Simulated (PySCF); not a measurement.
**C5H9PSe (SMILES [Se]=P1(C2CC2)CC1): density, localisation and related maps**

```
atom    x (Å)    y (Å)    z (Å)
  Se   0.3410  -1.1359   2.4776
   P   0.6293  -0.2615   0.5991
   C  -0.7983   0.2199  -0.4277
   C  -2.0263   0.6664   0.3114
   C  -2.0018  -0.6735  -0.3368
   C   2.0571   0.7767   0.1577
   C   2.0399  -0.6198  -0.4936
   H  -0.5422   0.6812  -1.3733
   H  -1.9693   0.6999   1.3912
   H  -2.6247   1.4526  -0.1240
   H  -1.9279  -1.5385   0.3086
   H  -2.5833  -0.8375  -1.2314
   H   1.9245   1.6273  -0.4973
   H   2.8030   0.9360   0.9253
   H   2.7780  -1.3243  -0.1338
   H   1.8934  -0.6600  -1.5645
```

Geometry: GFN2-xTB.

Method: CAM-B3LYP/def2-SVPD, SCF density, gas phase (PySCF 2.14.0).

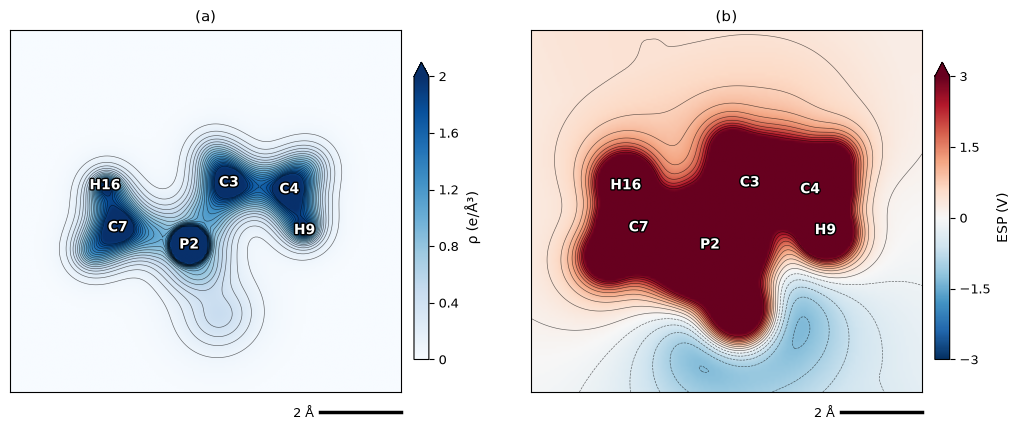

Figure 1. (a) total electron density; (b) molecular electrostatic potential on the plane of atoms C3, C4 and H9.

Describe what can be read from this map.

The plane passes through P, C and H nuclei.
C–C (1.50 Å): the density is about 1.6 e/Å³ at the midpoint.
C–P (1.82 Å): ρ is about 1.2 e/Å³ halfway.
C–H (1.08 Å): ρ is about 2 e/Å³ halfway.
In this plane, outside the dense part of the molecule, the potential is most negative (−1.3 V) near Se1, which lies off the plane.

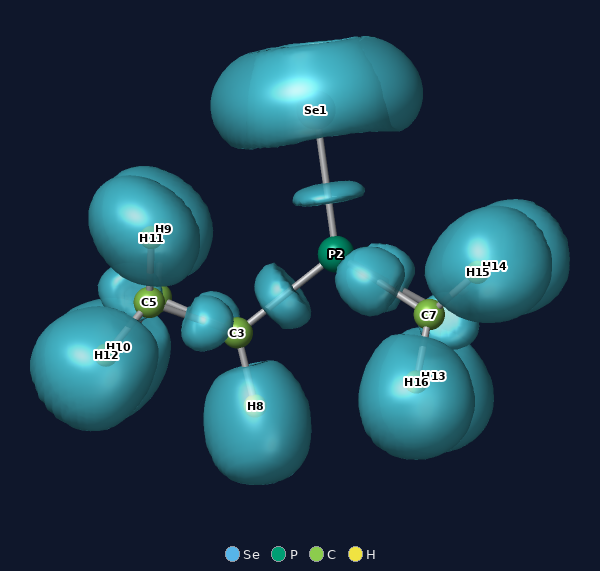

Figure 2. Isosurface of the ELF at 0.8 (cyan), seen across its widest extent. Only the valence region is drawn (cores and ρ < 0.01 e/Å³ removed).

Identify the bonds, lone pairs and shells in this picture.

The surface consists of four regions between bonded C–C atoms (shared pairs), three regions between bonded C–P atoms (shared pairs), one region between bonded P–Se atoms (shared pairs), nine regions around hydrogen nuclei and one ring or bowl of non-bonding electrons around Se. Along the contacts the grid gives the following. C–C (1.49 Å): the ELF peaks at about 0.90 between the atoms, as expected for a covalent bond. C–P (1.82 Å): the ELF peaks at about 0.85 between the atoms; a covalent bond.

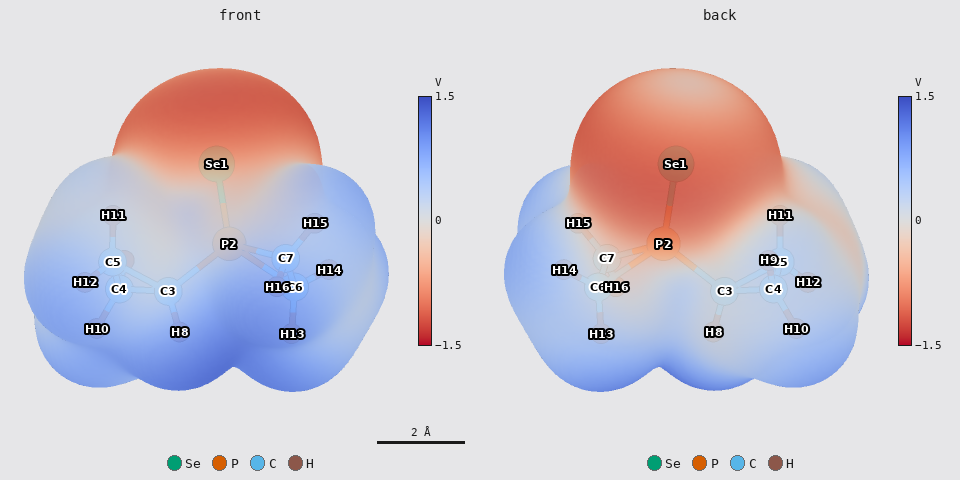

Figure 3. The molecular electrostatic potential painted on the density surface at 0.001 e/bohr³, seen from the front and from behind; red is negative and blue positive.

Where is the surface potential most negative and most positive?

The most negative region (about −1.2 V) lies over Se1, the most positive (about +1.2 V) over H8.

What dipole moment does the calculation give?

Its dipole moment is 4.63 D.

The TDDFT CAM-B3LYP/def2-SVPD run behind this (16 atoms in its input) took 66 s (wall time) on one thread of Arm Neoverse V1, with a peak memory of 1.1 GiB. The host was shared with other jobs.
